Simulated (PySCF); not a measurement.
# Run report: CH₁₁NSi₃, excited-state calculation

- system: CH₁₁NSi₃, SMILES CN[SiH]([SiH3])[SiH3]
- method: TDDFT PW91/aug-cc-pVDZ, vertical, gas phase, core orbitals frozen in the response (PySCF 2.14.0)

The geometry comes from this level: GFN2-xTB. It belongs to a series of runs on one base structure; here: PW91/aug-cc-pVDZ; 1 states.

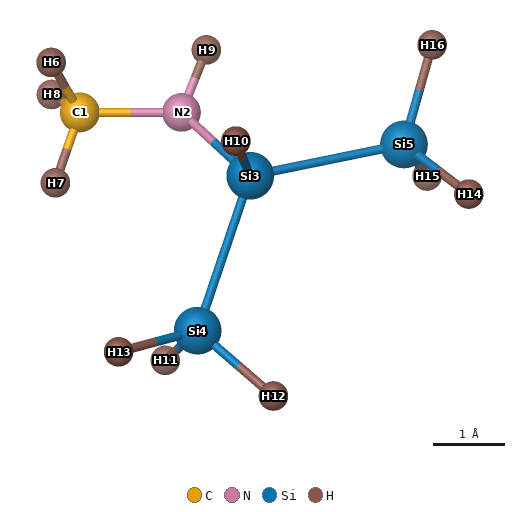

The structure (ball-and-stick view, seen at an oblique angle; atoms are numbered from 1 in the order of the input). Bond lengths as drawn: C–H 1.09 to 1.10 Å, C–N 1.44 Å, H–N 1.01 Å, H–Si 1.46 to 1.49 Å, N–Si 1.73 Å and Si–Si 2.31 to 2.32 Å.

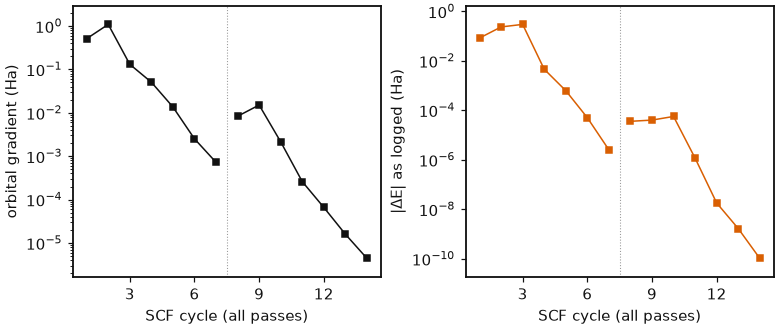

Convergence of the self-consistent field: orbital gradient and size of the energy change against the SCF cycle. The dotted line marks the change from a coarse to the final integration grid. The first 7 cycles use a coarse grid, the final grid takes over at cycle 8, and the field converges after 14 cycles in all.

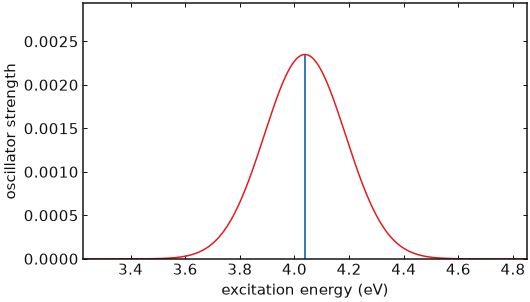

Computed excitations as sticks (degenerate states added up, dark ones marked on the axis), with a Gaussian envelope of 0.35 eV full width at half maximum, scaled to the tallest. Of the 1 states the lowest lies at 4.04 eV (f = 0.002); the strongest line is at 4.04 eV, or 307 nm (f = 0.002).

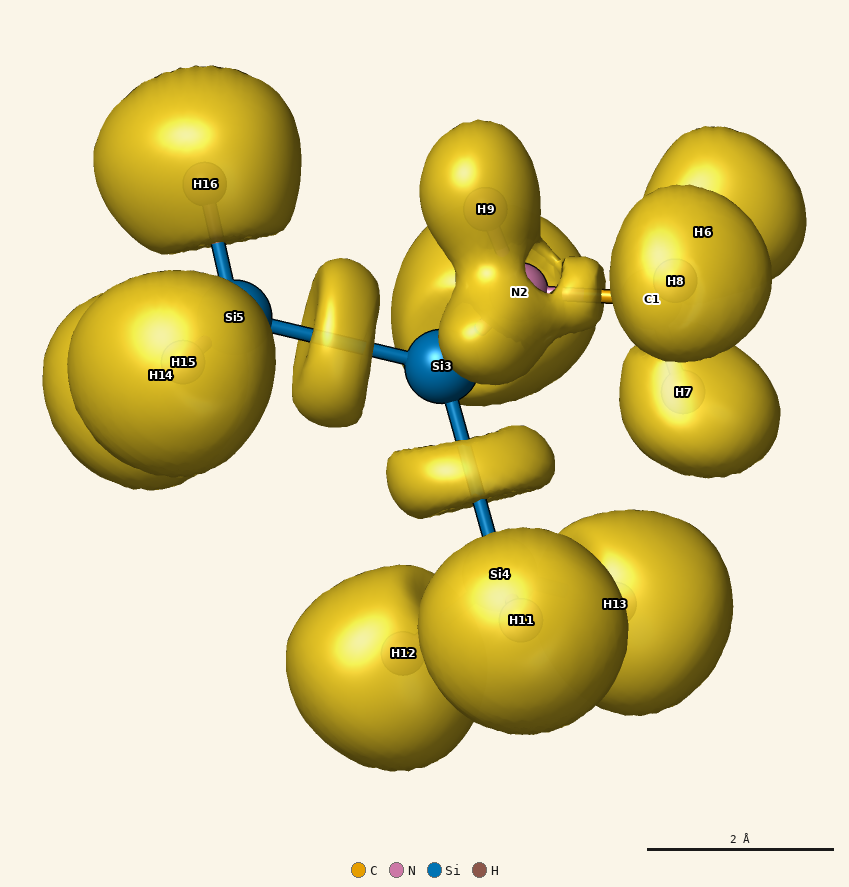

Isosurface of the ELF at 0.75 (yellow), seen at an oblique angle. Only the valence region is drawn (cores and ρ < 0.01 e/Å³ removed). Values along the shortest contacts: C–N (1.44 Å): the ELF peaks at about 0.90 between the atoms, as expected for localised, shared-pair bonding. Si–N (1.73 Å): the ELF peaks at about 0.90 between the atoms (a polar covalent bond).

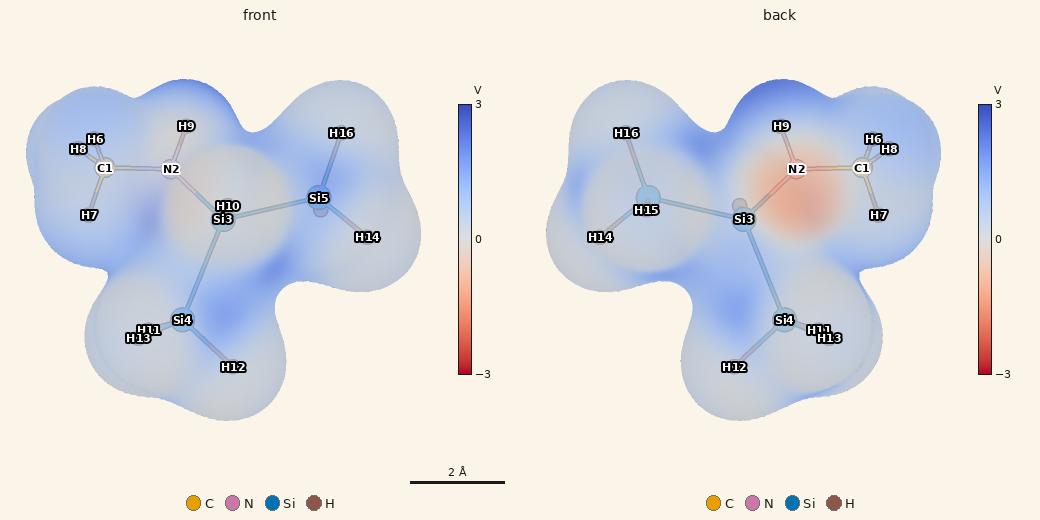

The electrostatic potential painted on the density surface at 0.004 e/bohr³, seen face on and from behind; red is negative and blue positive. A positive charge is drawn to the negative regions and a negative charge to the positive ones.

The input and output of the run follow.

## Input file
```
{"job": {"kind": "uv", "xc": "PW91", "basis": "aug-cc-pVDZ", "nstates": 1, "ntriplets": 5, "tda": false}, "charge": 0, "multiplicity": 1}
C     -0.884749     2.104893    -0.552578
N      0.245453     1.239387    -0.323471
Si     0.153102    -0.214766     0.610044
Si    -1.577267    -1.471193    -0.289595
Si     2.290779    -1.092134     0.548661
H     -1.058357     2.798589     0.278777
H     -1.777430     1.493734    -0.675062
H     -0.737075     2.690139    -1.462956
H      1.104297     1.768599    -0.294935
H     -0.198716     0.090567     2.029098
H     -1.724287    -1.331491    -1.742079
H     -1.364646    -2.899923    -0.036050
H     -2.904607    -1.160708     0.258934
H      2.331790    -2.328602     1.332431
H      2.750054    -1.443743    -0.797589
H      3.344059    -0.234402     1.104960
```

The first line tells a small driver script what to run in PySCF; the rest is the geometry in Å.

Run as:
```bash
OMP_NUM_THREADS=1 python <driver script> task.json out
```

## What the program printed
```
coarse grid: 13840 points
cycle   1  E = -967.7574573466  dE =  8.288e-02  |g| = 5.099e-01  |ddm| = 9.802e+00
cycle   2  E = -967.5245291438  dE =  2.329e-01  |g| = 1.088e+00  |ddm| = 2.958e+00
cycle   3  E = -967.8198115457  dE = -2.953e-01  |g| = 1.309e-01  |ddm| = 2.037e+00
cycle   4  E = -967.8243660071  dE = -4.554e-03  |g| = 5.069e-02  |ddm| = 3.930e-01
cycle   5  E = -967.8249849662  dE = -6.190e-04  |g| = 1.363e-02  |ddm| = 1.224e-01
cycle   6  E = -967.8250349143  dE = -4.995e-05  |g| = 2.516e-03  |ddm| = 3.835e-02
cycle   7  E = -967.8250374282  dE = -2.514e-06  |g| = 7.235e-04  |ddm| = 1.051e-02
final grid: 117072 points
cycle   8  E = -967.8466097665  dE = -3.564e-05  |g| = 8.315e-03  |ddm| = 3.285e-01
cycle   9  E = -967.8465697912  dE =  3.998e-05  |g| = 1.510e-02  |ddm| = 4.498e-02
cycle  10  E = -967.8466258064  dE = -5.602e-05  |g| = 2.145e-03  |ddm| = 2.691e-02
cycle  11  E = -967.8466269615  dE = -1.155e-06  |g| = 2.600e-04  |ddm| = 3.963e-03
cycle  12  E = -967.8466269794  dE = -1.783e-08  |g| = 6.613e-05  |ddm| = 6.574e-04
cycle  13  E = -967.8466269810  dE = -1.651e-09  |g| = 1.596e-05  |ddm| = 2.599e-04
cycle  14  E = -967.8466269811  dE = -1.030e-10  |g| = 4.437e-06  |ddm| = 6.282e-05
converged SCF energy = -967.8466269811

Static polarisability (au): isotropic 116.780, principal 97.969 116.371 135.999

Singlet excitations
state   eV       nm        f      main configurations
  1   4.0383    307.0   0.00235   H->L 0.99

Triplet excitations (Tamm-Dancoff, eV): 3.8519 4.4014 4.7956 4.9032 5.0450
```

## Key numbers

```json
{"quantity": "outcome", "value": "converged"}
{"quantity": "total energy", "value": "−967.846627 hartree"}
{"quantity": "HOMO", "value": "−5.44 eV"}
{"quantity": "LUMO", "value": "−1.48 eV"}
{"quantity": "dipole moment", "value": "1.37 D"}
{"quantity": "mean polarisability", "value": "116.78 a.u."}
{"quantity": "lowest singlet excitation", "value": "4.04 eV"}
{"quantity": "hardware", "value": "1 CPU thread, shared host"}
{"quantity": "wall time", "value": "49 s"}
{"quantity": "peak memory", "value": "0.74 GiB"}
```

## Remarks

Settings chosen away from the usual ones: PW91/aug-cc-pVDZ; 1 states.

Hardware used: one thread of Arm Neoverse V1. The machine was shared with other jobs.
